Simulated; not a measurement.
# Hf2Rh: one candidate structure, part 2 of 3

Aim: relax Hf2Rh from this start, fluorite type (Fm-3m, No. 225), and see where it ends.

DFT PBE, scalar-relativistic, plane waves, PAW. Earlier steps stand in the parts before.

## (3) Coarse relaxation

The input, input.yaml:

```yaml
crystal:
  lattice:
    - [0.0, 2.9408057802, 2.9408057802]
    - [2.9408057802, 0.0, 2.9408057802]
    - [2.9408057802, 2.9408057802, 0.0]
  atoms:
    - { symbol: Hf, position: [0.25, 0.25, 0.25] }
    - { symbol: Hf, position: [0.75, 0.75, 0.75] }
    - { symbol: Rh, position: [0.0, 0.0, 0.0] }
basis:
  ecutwfc: 420
kpoints:
  mp_grid: { grid: [6, 6, 6] }
hamiltonian:
  xc: pbe
scf:
  occupations: { method: gaussian, width: 0.1 }
  lower_state_search: "off"
output:
  forces: true
  stress: true
  eigenvalues: true
relax:
  adjacent_minimum: "off"
  f_tol: 0.04
  max_steps: 70
  cell: { stress_tol: 0.4 }
```

The run is started by

```sh
$ dft run input.yaml --threads 1 --pin off --max-ram 2560MiB --backend cpu --events-out ev --progress --plain --runs-dir out
```

The log of the run:

```text
Warning: RAYON_NUM_THREADS=1 ignored (pool sized by the plan → 1); use --threads N
Engine: dft, aarch64-unknown-linux-gnu
Pseudopotentials: kind: paw
Pseudopotential: Hf, paw, valence charge 26, recommended cutoff 420 eV (normal), Hf.paw
Pseudopotential: Rh, paw, valence charge 17, recommended cutoff 420 eV (normal), Rh.paw
Functional definition: PBE
  parameter kappa = 0.804
  parameter beta = 0.06672455060314922
  exchange = pbe_x(kappa = kappa, mu = beta*pi^2/3)
  correlation = pbe_c(beta = beta)
Crystal: 3 atoms, lattice volume = 50.866 Å³
Basis set: ecut = 420 eV, 965 PW (Γ), exchange–correlation on 60×60×60 points (8 copies of the dense FFT grid, shifted against one another)
Bands: 42, of which v1, the nominal top of the filled ones, is band 35 counted from 1 (34 counted from 0)
Symmetry: 48 space group operations
Space group: Fm-3m (ITA 225), of the structure as read, at distance tolerance 3.7e-5 Å
k-points: 16 of 216
Non-local potential: Hf, projectors of the file, l = 0: 3, l = 1: 2, l = 2: 2, l = 3: 3
Non-local potential: Rh, projectors of the file, l = 0: 3, l = 1: 2, l = 2: 2, l = 3: 1
PAW form: soft (Blöchl's): semilocal exchange-correlation on the pseudo side does not see the compensation charge
PAW one-centre angular grid: Hf, 590 points (default); XC on 64 Gauss nodes
PAW one-centre angular grid: Rh, 590 points (default); XC on 64 Gauss nodes
Initial density: superposition of atomic densities (neutral atoms: chi_scale 0, normalization atom), corrected by the library's trained network
Initial wavefunctions: pseudopotential atomic-orbital guess
Functional: x = pbe(κ = 0.804, μ = 0.2195149727645171), c = pbe(β = 0.06672455060314922)
SCF iter   1: F=—  HF=-37844.766111 eV  |F-HF|=—  |Δ(HF+E_count)|=         —  Δρ=1.22e-2  dr2=8.97e-2  ethr=1.77e-3  ⟨swp⟩=5.8  Hψ=2215  notcnv=0  defer=1
preconditioner: auto → none  [insulator: Δε(μ)=0.183 eV  Ē_g=16.183 eV  σ=0.100 eV  W_gap=0.51  n_scr=14 (ndim 8)  ℏωp=39.3 eV  f_vac=0.000  D(μ)=1.95/eV (n_scr^D=14)  ε∞_Penn≈6.9]
SCF iter   2: F=—  HF=-37844.752523 eV  |F-HF|=—  |Δ(HF+E_count)|=   1.36e-2  Δρ=4.10e-3  dr2=8.28e-3  ethr=1.30e-4  ⟨swp⟩=1.6  Hψ=857  notcnv=0  defer=1
SCF iter   3: F=—  HF=-37844.751302 eV  |F-HF|=—  |Δ(HF+E_count)|=   1.22e-3  Δρ=8.15e-4  dr2=3.11e-4  ethr=1.20e-5  ⟨swp⟩=2.1  Hψ=838  notcnv=0  defer=1
SCF iter   4: F=—  HF=-37844.751338 eV  |F-HF|=—  |Δ(HF+E_count)|=   3.54e-5  Δρ=1.73e-4  dr2=7.79e-6  ethr=4.51e-7  ⟨swp⟩=2.4  Hψ=1152  notcnv=0  defer=1
SCF iter   5: F=—  HF=-37844.751340 eV  |F-HF|=—  |Δ(HF+E_count)|=   2.40e-6  Δρ=5.39e-5  dr2=1.08e-6  ethr=1.13e-8  ⟨swp⟩=2.6  Hψ=1207  notcnv=0  defer=1
SCF iter   6: F=-37844.751339 eV  HF=-37844.751339 eV  |F-HF|=2.93e-9  |Δ(HF+E_count)|=   1.36e-6  Δρ=1.32e-5  dr2=3.89e-8  ethr=1.45e-10  ⟨swp⟩=10.0  Hψ=4110  notcnv=0
SCF 1 converged in 6 iterations: F = -37844.751339 eV  dr2 = 3.89e-8
relax step   1: F+E_penalty+E_count = -37844.75133856 eV  Δ(F+E_penalty+E_count) = +0.000e0 eV  max|allowed force component| = 4.819e-20 eV/Å  Δτ_max = 0.0000 Å  P = +53.926 GPa  Ω = 50.866 Å³  (6 SCF iters, dr2 threshold 1.00e-7 eV, accepted)
Crystal: 3 atoms, lattice volume = 58.674 Å³
Basis set: ecut = 420 eV, 1139 PW (Γ), exchange–correlation on 60×60×60 points (8 copies of the dense FFT grid, shifted against one another)
Initial density: handed on by an earlier stage of this run
Initial wavefunctions: those handed on with the density
iter 1 solved again at ethr=1.87e-3 eV; its pass at ethr=3.10e-3 eV (dr2=1.29e0 eV) is discarded
SCF iter   1: F=—  HF=-37846.584844 eV  |F-HF|=—  |Δ(HF+E_count)|=         —  Δρ=3.47e-2  dr2=1.29e0  ethr=1.87e-3  ⟨swp⟩=1.1  Hψ=3501  notcnv=0
preconditioner: auto → LDOS  [insulator: Δε(μ)=0.193 eV  Ē_g=15.816 eV  σ=0.100 eV  W_gap=0.68  n_scr=14 (ndim 8)  ℏωp=36.6 eV  f_vac=0.033  D(μ)=1.67/eV (n_scr^D=14)  ε∞_Penn≈6.4  β→1.0]
SCF iter   2: F=—  HF=-37846.803239 eV  |F-HF|=—  |Δ(HF+E_count)|=   2.18e-1  Δρ=6.07e-2  dr2=3.15e0  ethr=1.87e-3  ⟨swp⟩=3.2  Hψ=1378  notcnv=0  recentre
SCF iter   3: F=—  HF=-37846.400197 eV  |F-HF|=—  |Δ(HF+E_count)|=   4.03e-1  Δρ=7.73e-3  dr2=6.52e-2  ethr=1.87e-3  ⟨swp⟩=2.0  Hψ=1145  notcnv=0  defer=30
SCF iter   4: F=—  HF=-37846.390094 eV  |F-HF|=—  |Δ(HF+E_count)|=   1.01e-2  Δρ=6.53e-4  dr2=1.33e-4  ethr=9.45e-5  ⟨swp⟩=1.9  Hψ=840  notcnv=0  defer=30
SCF iter   5: F=—  HF=-37846.390127 eV  |F-HF|=—  |Δ(HF+E_count)|=   3.28e-5  Δρ=2.09e-4  dr2=1.61e-5  ethr=1.92e-7  ⟨swp⟩=2.1  Hψ=1221  notcnv=0  defer=30
SCF iter   6: F=—  HF=-37846.390099 eV  |F-HF|=—  |Δ(HF+E_count)|=   2.85e-5  Δρ=7.98e-5  dr2=4.99e-6  ethr=2.33e-8  ⟨swp⟩=3.1  Hψ=1407  notcnv=0  defer=30
SCF iter   7: F=-37846.390099 eV  HF=-37846.390099 eV  |F-HF|=1.63e-7  |Δ(HF+E_count)|=   1.85e-7  Δρ=2.06e-5  dr2=9.85e-8  ethr=4.35e-10  ⟨swp⟩=9.4  Hψ=3219  notcnv=0
the search or the solves at the SCF's close seem to have found levels that the self-consistency loop had missed (the run counts 1). By its estimate they hold under 1e-12 electrons; where the run keeps them, the occupations were computed again with them
SCF 2 converged in 7 iterations: F = -37846.390099 eV  dr2 = 9.85e-8
relax step   2: F+E_penalty+E_count = -37846.39009871 eV  Δ(F+E_penalty+E_count) = -1.639e0 eV  max|allowed force component| = 2.467e-17 eV/Å  Δτ_max = 0.0000 Å  P = +17.282 GPa  Ω = 58.674 Å³  energy of the carried Pulay correction = -5.326e-3 eV  (7 SCF iters, dr2 threshold 3.00e-7 eV, accepted)
Crystal: 3 atoms, lattice volume = 63.242 Å³
Basis set: ecut = 420 eV, 1243 PW (Γ), exchange–correlation on 60×60×60 points (8 copies of the dense FFT grid, shifted against one another)
iter 1 solved again at ethr=6.43e-4 eV; its pass at ethr=3.10e-3 eV (dr2=4.44e-1 eV) is discarded
SCF iter   1: F=—  HF=-37846.745220 eV  |F-HF|=—  |Δ(HF+E_count)|=         —  Δρ=1.96e-2  dr2=4.44e-1  ethr=6.43e-4  ⟨swp⟩=1.2  Hψ=2891  notcnv=0
preconditioner: auto → LDOS  [insulator: Δε(μ)=0.200 eV  Ē_g=15.706 eV  σ=0.100 eV  W_gap=0.75  n_scr=14 (ndim 8)  ℏωp=35.3 eV  f_vac=0.039  D(μ)=1.96/eV (n_scr^D=14)  ε∞_Penn≈6.0  β→1.0]
SCF iter   2: F=—  HF=-37846.860632 eV  |F-HF|=—  |Δ(HF+E_count)|=   1.15e-1  Δρ=3.93e-2  dr2=1.43e0  ethr=6.43e-4  ⟨swp⟩=2.4  Hψ=1346  notcnv=0  recentre
SCF iter   3: F=—  HF=-37846.683797 eV  |F-HF|=—  |Δ(HF+E_count)|=   1.77e-1  Δρ=3.14e-3  dr2=1.19e-2  ethr=6.43e-4  ⟨swp⟩=2.0  Hψ=1385  notcnv=0  defer=29
SCF iter   4: F=—  HF=-37846.682243 eV  |F-HF|=—  |Δ(HF+E_count)|=   1.55e-3  Δρ=6.12e-4  dr2=1.63e-4  ethr=1.73e-5  ⟨swp⟩=2.9  Hψ=1157  notcnv=0  defer=29
SCF iter   5: F=—  HF=-37846.682057 eV  |F-HF|=—  |Δ(HF+E_count)|=   1.86e-4  Δρ=2.59e-4  dr2=2.71e-5  ethr=2.37e-7  ⟨swp⟩=2.0  Hψ=1187  notcnv=0  defer=29
SCF iter   6: F=—  HF=-37846.682056 eV  |F-HF|=—  |Δ(HF+E_count)|=   3.88e-7  Δρ=4.87e-5  dr2=1.02e-6  ethr=3.92e-8  ⟨swp⟩=2.7  Hψ=1183  notcnv=0  defer=29
SCF iter   7: F=-37846.682056 eV  HF=-37846.682056 eV  |F-HF|=4.24e-8  |Δ(HF+E_count)|=   2.13e-7  Δρ=1.12e-5  dr2=3.32e-8  ethr=4.35e-10  ⟨swp⟩=10.1  Hψ=3151  notcnv=0
SCF 3 converged in 7 iterations: F = -37846.682056 eV  dr2 = 3.32e-8
relax step   3: F+E_penalty+E_count = -37846.68205641 eV  Δ(F+E_penalty+E_count) = -2.920e-1 eV  max|allowed force component| = 1.850e-17 eV/Å  Δτ_max = 0.0000 Å  P = +4.135 GPa  Ω = 63.242 Å³  energy of the carried Pulay correction = -8.106e-3 eV  (7 SCF iters, dr2 threshold 3.00e-7 eV, accepted)
Crystal: 3 atoms, lattice volume = 64.828 Å³
iter 1 solved again at ethr=7.11e-5 eV; its pass at ethr=3.10e-3 eV (dr2=4.91e-2 eV) is discarded
SCF iter   1: F=—  HF=-37846.710756 eV  |F-HF|=—  |Δ(HF+E_count)|=         —  Δρ=6.64e-3  dr2=5.27e-2  ethr=7.11e-5  ⟨swp⟩=1.1  Hψ=2777  notcnv=0
preconditioner: auto → LDOS  [insulator: Δε(μ)=0.207 eV  Ē_g=15.693 eV  σ=0.100 eV  W_gap=0.77  n_scr=14 (ndim 8)  ℏωp=34.8 eV  f_vac=0.036  D(μ)=1.92/eV (n_scr^D=14)  ε∞_Penn≈5.9  β→1.0]
SCF iter   2: F=—  HF=-37846.728905 eV  |F-HF|=—  |Δ(HF+E_count)|=   1.81e-2  Δρ=1.45e-2  dr2=2.02e-1  ethr=7.11e-5  ⟨swp⟩=2.0  Hψ=1343  notcnv=0  recentre
SCF iter   3: F=—  HF=-37846.703853 eV  |F-HF|=—  |Δ(HF+E_count)|=   2.51e-2  Δρ=8.61e-4  dr2=8.88e-4  ethr=7.11e-5  ⟨swp⟩=2.0  Hψ=1348  notcnv=0  defer=14
SCF iter   4: F=—  HF=-37846.703745 eV  |F-HF|=—  |Δ(HF+E_count)|=   1.08e-4  Δρ=1.27e-4  dr2=7.13e-6  ethr=1.29e-6  ⟨swp⟩=1.9  Hψ=826  notcnv=0  defer=14
SCF iter   5: F=—  HF=-37846.703745 eV  |F-HF|=—  |Δ(HF+E_count)|=   8.13e-7  Δρ=6.94e-5  dr2=3.11e-6  ethr=1.03e-8  ⟨swp⟩=2.2  Hψ=1303  notcnv=0  defer=14
SCF iter   6: F=—  HF=-37846.703744 eV  |F-HF|=—  |Δ(HF+E_count)|=   1.76e-6  Δρ=2.85e-5  dr2=5.42e-7  ethr=4.51e-9  ⟨swp⟩=2.0  Hψ=1093  notcnv=0  defer=14
SCF iter   7: F=-37846.703743 eV  HF=-37846.703743 eV  |F-HF|=1.30e-7  |Δ(HF+E_count)|=   3.24e-7  Δρ=6.75e-6  dr2=2.89e-8  ethr=4.35e-10  ⟨swp⟩=8.5  Hψ=2883  notcnv=0
the search or the solves at the SCF's close seem to have found levels that the self-consistency loop had missed (the run counts 1). By its estimate they hold under 1e-12 electrons; where the run keeps them, the occupations were computed again with them
SCF 4 converged in 7 iterations: F = -37846.703743 eV  dr2 = 2.89e-8
relax step   4: F+E_penalty+E_count = -37846.70374313 eV  Δ(F+E_penalty+E_count) = -2.169e-2 eV  max|allowed force component| = 1.927e-17 eV/Å  Δτ_max = 0.0000 Å  P = +0.499 GPa  Ω = 64.828 Å³  energy of the carried Pulay correction = -9.021e-3 eV  (7 SCF iters, dr2 threshold 3.00e-7 eV, accepted)
Crystal: 3 atoms, lattice volume = 65.061 Å³
iter 1 solved again at ethr=1.57e-6 eV; its pass at ethr=3.10e-3 eV (dr2=1.08e-3 eV) is discarded
SCF iter   1: F=—  HF=-37846.704106 eV  |F-HF|=—  |Δ(HF+E_count)|=         —  Δρ=9.64e-4  dr2=1.12e-3  ethr=1.57e-6  ⟨swp⟩=2.0  Hψ=2479  notcnv=0
preconditioner: auto → LDOS  [insulator: Δε(μ)=0.218 eV  Ē_g=15.700 eV  σ=0.100 eV  W_gap=0.77  n_scr=14 (ndim 8)  ℏωp=34.8 eV  f_vac=0.034  D(μ)=1.87/eV (n_scr^D=14)  ε∞_Penn≈5.9  β→1.0]
SCF iter   2: F=—  HF=-37846.704563 eV  |F-HF|=—  |Δ(HF+E_count)|=   4.57e-4  Δρ=2.19e-3  dr2=4.71e-3  ethr=1.57e-6  ⟨swp⟩=2.0  Hψ=1226  notcnv=0  recentre
SCF iter   3: F=—  HF=-37846.703970 eV  |F-HF|=—  |Δ(HF+E_count)|=   5.93e-4  Δρ=1.18e-4  dr2=1.55e-5  ethr=1.57e-6  ⟨swp⟩=2.0  Hψ=1191  notcnv=0
SCF iter   4: F=—  HF=-37846.703971 eV  |F-HF|=—  |Δ(HF+E_count)|=   4.28e-7  Δρ=1.98e-5  dr2=2.81e-7  ethr=4.35e-10  ⟨swp⟩=4.7  Hψ=3422  notcnv=0
SCF iter   5: F=-37846.703970 eV  HF=-37846.703970 eV  |F-HF|=1.75e-8  |Δ(HF+E_count)|=   1.23e-7  Δρ=8.58e-6  dr2=3.43e-8  ethr=4.07e-10  ⟨swp⟩=3.0  Hψ=3007  notcnv=0
SCF 5 converged in 5 iterations: F = -37846.703970 eV  dr2 = 3.43e-8
relax step   5: F+E_penalty+E_count = -37846.70397047 eV  Δ(F+E_penalty+E_count) = -2.273e-4 eV  max|allowed force component| = 2.853e-17 eV/Å  Δτ_max = 0.0000 Å  P = -0.002 GPa  Ω = 65.061 Å³  energy of the carried Pulay correction = -9.153e-3 eV  (5 SCF iters, dr2 threshold 3.00e-7 eV, accepted)
Basis set: ecut = 420 eV, 1243 PW (Γ), exchange–correlation on 64×64×64 points (8 copies of the dense FFT grid, shifted against one another)
Initial wavefunctions: pseudopotential atomic-orbital guess (no wavefunctions were taken with the density)
iter 1 solved again at ethr=1.52e-7 eV; its pass at ethr=3.10e-3 eV (dr2=1.05e-4 eV) is discarded
SCF iter   1: F=—  HF=-37846.713165 eV  |F-HF|=—  |Δ(HF+E_count)|=         —  Δρ=1.76e-3  dr2=8.42e-5  ethr=1.52e-7  ⟨swp⟩=3.0  Hψ=3891  notcnv=0
preconditioner: auto → LDOS  [insulator: Δε(μ)=0.220 eV  Ē_g=15.702 eV  σ=0.100 eV  W_gap=0.77  n_scr=14 (ndim 8)  ℏωp=34.8 eV  f_vac=0.035  D(μ)=1.86/eV (n_scr^D=14)  ε∞_Penn≈5.9  β→1.0]
SCF iter   2: F=—  HF=-37846.718266 eV  |F-HF|=—  |Δ(HF+E_count)|=   5.10e-3  Δρ=3.55e-4  dr2=8.05e-5  ethr=1.22e-7  ⟨swp⟩=2.8  Hψ=1283  notcnv=0
SCF iter   3: F=—  HF=-37846.718147 eV  |F-HF|=—  |Δ(HF+E_count)|=   1.19e-4  Δρ=2.08e-4  dr2=8.08e-6  ethr=1.17e-7  ⟨swp⟩=2.3  Hψ=1222  notcnv=0
SCF iter   4: F=—  HF=-37846.718208 eV  |F-HF|=—  |Δ(HF+E_count)|=   6.11e-5  Δρ=4.01e-5  dr2=1.45e-7  ethr=1.17e-8  ⟨swp⟩=2.6  Hψ=1315  notcnv=0
SCF iter   5: F=—  HF=-37846.718208 eV  |F-HF|=—  |Δ(HF+E_count)|=   4.48e-7  Δρ=1.75e-5  dr2=2.85e-7  ethr=2.10e-10  ⟨swp⟩=2.6  Hψ=1248  notcnv=0
SCF iter   6: F=—  HF=-37846.718208 eV  |F-HF|=—  |Δ(HF+E_count)|=   4.09e-9  Δρ=2.59e-6  dr2=3.89e-9  ethr=2.10e-10  ⟨swp⟩=3.0  Hψ=1220  notcnv=0
SCF iter   7: F=-37846.718208 eV  HF=-37846.718208 eV  |F-HF|=7.28e-11  |Δ(HF+E_count)|=   2.45e-9  Δρ=6.42e-7  dr2=1.62e-10  ethr=2.78e-12  ⟨swp⟩=4.6  Hψ=2462  notcnv=0
SCF 6 converged in 7 iterations: F = -37846.718208 eV  dr2 = 1.62e-10
relax step   6: F+E_penalty+E_count = -37846.71820839 eV  Δ(F+E_penalty+E_count) = -1.424e-2 eV  max|allowed force component| = 2.467e-17 eV/Å  Δτ_max = 0.0000 Å  P = +0.322 GPa  Ω = 65.061 Å³  stress off target by 3.22e-1 GPa  SCF on the basis re-selected at this cell (its energy is not comparable with the rows above)  (7 SCF iters)
basis re-selected at this cell: Δ(F+E_penalty+E_count) = -1.424e-2 eV, ΔP = +0.324 GPa vs the last step (what re-selecting the basis moved, of the pressure what is left beyond the Pulay correction that the steps carried, after the strain that the cell walked since its last selection, with what the two solves' SCF thresholds leave and, on support functions, any second-order correction that the steps lacked; it is no measure of the basis error at this ecutwfc). The dense FFT grid was sized anew with the basis: this SCF ran on 32×32×32 points, the steps before it on 30×30×30, so part of this shift can come from that change (see relax.cell in the input reference). This SCF's stress stands 3.22e-1 GPa from its target on what of the cell is left free (relax.cell.stress_tol is 4.00e-1 GPa) and its largest allowed force component is 2.47e-17 eV/Å (relax.f_tol is 4.00e-2 eV/Å): within both
SCF converged after 7 iterations
Free energy (F): -37846.718208 eV
Harris-Foulkes:  -37846.718208 eV  (|F-HF|=7.28e-11)
Internal energy: -37846.708920 eV  (E = F + TS)
E sigma→0 (E₀):  -37846.713564 eV
Entropy (-TS):   -0.009288 eV (-3.096 meV/atom)
Fermi energy:    18.282772 eV
--- Per-component energies (eV) ---
  E_band       = -190.344278
  E_kinetic    = 1419.884266
  E_local      = -13006.744774  (includes V_loc(G=0)·N_el)
  E_nonlocal   = -2135.664601
  E_hartree    = 5884.693542
  E_xc         = -822.195204
  E_vxc        = -810.973823  (∫ρ·V_xc dr)
  E_paw        = -17441.760960  (= ΣΔE_a)
  E_vpaw       = 2573.767595  (= ΣTr[D̂ρ^β])
  E_aug_tail   = 0.000917  (compensation charges beyond the density's cutoff)
  E_ewald      = -11744.922106
  E_smearing   = -0.009288  (= −TS)
  E_closure    = -0.000000  (closes the sum)
  Σ components = -37846.718208   (vs F -37846.718208, Δ=0.00e0)
--- Forces (eV/Å), atoms counted from 1 ---
  atom   1  Hf     0.00000000    -0.00000000     0.00000000
  atom   2  Hf    -0.00000000     0.00000000    -0.00000000
  atom   3  Rh    -0.00000000     0.00000000    -0.00000000
  max |Σ_I F_I| component: 1.62e-17 eV/Å
--- Stress (GPa, compression-positive) ---
        0.322411      -0.000000      -0.000000
       -0.000000       0.322411      -0.000000
       -0.000000       0.000000       0.322411
  P = ⅓ Tr σ = 0.3224 GPa (3.224 kbar)
--- Band table (eV; the first three rows and the last of 16) ---
  k-point 0: bands = ["-60.7186", "-43.9830", "-43.9287", "-28.6114", "-28.6114", "-28.6114", "-12.7809", "-12.7809", "-12.7809", "-12.4587", "-12.4587", "-12.4587", "6.0665", "6.0692", "6.0692", "6.0692", "6.0711", "6.0711", "6.0711", "6.0887", "6.0887", "6.0887", "6.0932", "6.0984", "6.0984", "6.0984", "11.1359", "14.2524", "14.2524", "15.1497", "15.1497", "15.1497", "16.7394", "16.7394", "16.7394", "19.2493", "19.2493", "23.0397", "23.0397", "23.0397", "24.5958", "24.5958"]
  k-point 1: bands = ["-60.7186", "-43.9795", "-43.9324", "-28.6116", "-28.6116", "-28.6111", "-12.7599", "-12.7599", "-12.7588", "-12.4886", "-12.4811", "-12.4811", "6.0690", "6.0700", "6.0700", "6.0703", "6.0716", "6.0716", "6.0729", "6.0858", "6.0870", "6.0870", "6.0910", "6.0955", "6.0955", "6.0966", "11.5631", "14.3869", "14.3869", "14.9587", "15.0798", "15.0798", "16.6579", "17.0300", "17.0300", "19.2728", "19.2728", "22.0248", "22.4125", "22.4125", "23.5725", "23.5725"]
  k-point 2: bands = ["-60.7186", "-43.9698", "-43.9424", "-28.6120", "-28.6120", "-28.6103", "-12.7041", "-12.7025", "-12.7025", "-12.5585", "-12.5413", "-12.5413", "6.0710", "6.0722", "6.0722", "6.0741", "6.0746", "6.0746", "6.0780", "6.0807", "6.0827", "6.0827", "6.0868", "6.0884", "6.0884", "6.0917", "12.6931", "14.6913", "14.6913", "14.8032", "14.9601", "14.9601", "15.9975", "17.6940", "17.6940", "19.4612", "19.4612", "20.5100", "21.1170", "21.1170", "22.2274", "22.2274"]
  k-point 15: bands = ["-60.7185", "-43.9610", "-43.9515", "-28.6131", "-28.6118", "-28.6093", "-12.8574", "-12.8210", "-12.7152", "-12.5292", "-12.4247", "-12.4049", "6.0490", "6.0517", "6.0589", "6.0598", "6.0704", "6.0765", "6.0812", "6.0816", "6.0828", "6.0886", "6.0976", "6.0992", "6.1069", "6.1086", "13.9017", "14.1386", "14.2580", "14.9795", "15.2611", "15.5898", "15.8740", "17.8581", "18.1190", "18.6574", "19.4847", "19.7904", "20.8613", "21.0244", "21.7409", "21.7527"]
--- Relaxed structure (5 steps of the walk, 5 accepted, 1 SCFs on fresh bases) ---
  F+E_penalty+E_count = -37846.71820839 eV   max|allowed force component| = 2.467e-17 eV/Å   (the final SCF, on the basis selected at the relaxed cell)
  cell:  # Å, volume = 65.0609 Å³
    - [7.881903607378035e-35, 3.1922491892151226, 3.1922491892151226]
    - [3.1922491892151226, -1.1703432632049722e-34, 3.1922491892151226]
    - [3.1922491892151226, 3.1922491892151226, 1.1910432126893441e-33]
  atoms:
    - { symbol: Hf, position: [0.25, 0.25, 0.25] }
    - { symbol: Hf, position: [0.75, 0.75, 0.75] }
    - { symbol: Rh, position: [-2.034566949633285e-35, -6.660641899945503e-35, -5.961134598991027e-36] }
```

Wall time 15 s (1 thread of Arm Neoverse V2, shared host); peak memory 0.36 GiB.

The steps of the relaxation:

```csv
step,E - E(step 1) (eV/cell),largest force component (eV/Å),pressure (GPa),volume (Å³)
1,0.0000,0.0000,53.93,50.87
2,-1.6388,0.0000,17.28,58.67
3,-1.9307,0.0000,4.13,63.24
4,-1.9524,0.0000,0.50,64.83
5,-1.9526,0.0000,0.00,65.06
6,-1.9669,0.0000,0.32,65.06
```

Step 1 is the start. Step 6 repeats the geometry before it on a plane-wave basis chosen anew for that cell, so its energy need not be comparable with the rows above.

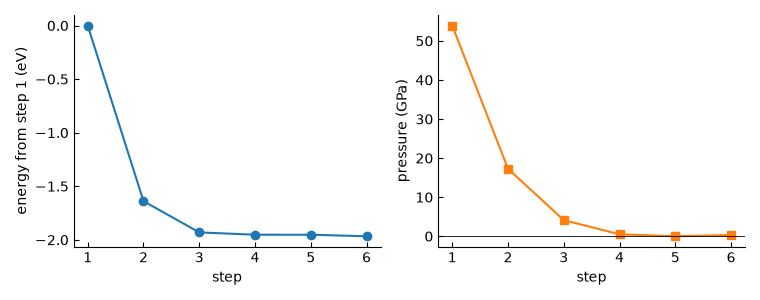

Energy and pressure along the relaxation.

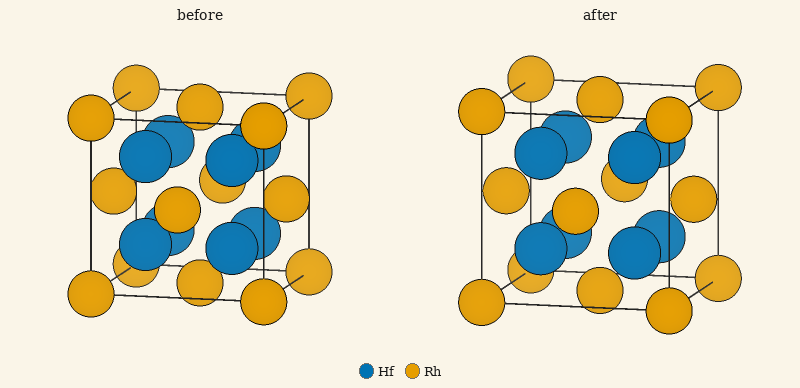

Before and after, at one scale.

Lengths and angles in the start's conventional setting:

|  | before | after | change |
| --- | --- | --- | --- |
| a (Å) | 5.882 | 6.384 | +8.6 % |
| b (Å) | 5.882 | 6.384 | +8.6 % |
| c (Å) | 5.882 | 6.384 | +8.6 % |
| volume (Å³/atom) | 16.96 | 21.69 | +27.9 % |
| shortest distance (Å) | 2.547 | 2.765 | +8.6 % |
| space group (0.01 Å) | Fm-3m | Fm-3m | same |

Forces and stress were held to the start's 48 operations: a distortion of lower symmetry was not tested.

(Part 2 of 3 ends here.)
